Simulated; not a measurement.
# Geometry relaxation of Ge$_{2}$F

System: Ge$_{2}$F (slab, 3 atoms in the cell).
Method: DFT PBE+D3(BJ), scalar-relativistic, plane waves, PAW, PAW set soft_1.

The input holds or restrains some coordinates.

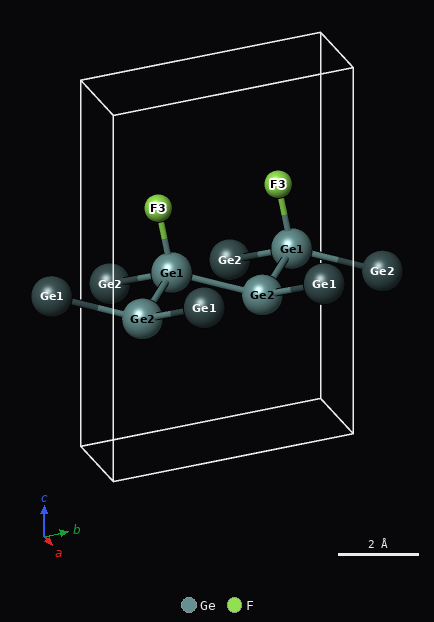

Figure 1. The starting structure (ball-and-stick view of the 1 × 2 repeat of the cell, with the vacuum cut short, seen slightly off an axis; neighbours outside the cell are drawn fainter; atoms are numbered from 1 in the order of the input). Near neighbours in the crystal (not all of them lie inside the picture): Ge has 1 F at 1.78 Å and 3 Ge at 2.42 Å; Ge has 3 Ge at 2.42 Å; F has 1 Ge at 1.78 Å.

The input:
```yaml
crystal:
  lattice:
    - [4.0226895311, 0.0, 0.0]
    - [-2.0113447656, 3.4837513255, 0.0]
    - [0.0, 0.0, 16.1842610258]
  atoms:
    - { symbol: Ge, position: [0.3333333333, 0.6666666667, 0.2894331115] }
    - { symbol: Ge, position: [0.6666666667, 0.3333333333, 0.2471537004] }
    - { symbol: F, position: [0.3333333333, 1.5555555556, 0.3957092026], spin: 1.0 }
basis:
  ecutwfc: 420
kpoints:
  mp_grid: { grid: [9, 9, 1] }
hamiltonian:
  xc: pbe
  pseudopotentials: { kind: paw, paw: { folder: soft_1 } }
  dispersion: d3bj
scf:
  occupations: { method: gaussian, width: 0.1 }
output:
  forces: true
  eigenvalues: true
  populations: true
magnetization:
  spin_polarized: true
relax:
  adjacent_minimum: "off"
  f_tol: 0.025
  max_steps: 30
  constraints: [{ sites: [] }, { sites: [2], fix: xy }]
efield:
  axis: 3
  dipole_correction: true
  ramp_width: 0.04
```

Machine: 1 thread of Arm Neoverse V1, 24 GiB of memory available, shared host.

Launched with:
```bash
dft run input.yaml --threads 1 --pin off --max-ram 3072MiB --backend cpu --events-out ev --progress --plain --runs-dir out
```

Log:
```
Error: invalid value for `relax.constraints`: `sites: []` names no atom of the resolved cell
```

What the run reported:

```csv
quantity,value
outcome,refused by the program
```

Diagnosis:

The program refused the input: “invalid value for `relax.constraints`: `sites: []` names no atom of the resolved cell”

Cost: the PBE+D3(BJ) relaxation behind this (3 atoms in its input) lasted 0.06 s of wall time on one thread of Arm Neoverse V1. The machine was shared, so the time is rough. The program was a development build.
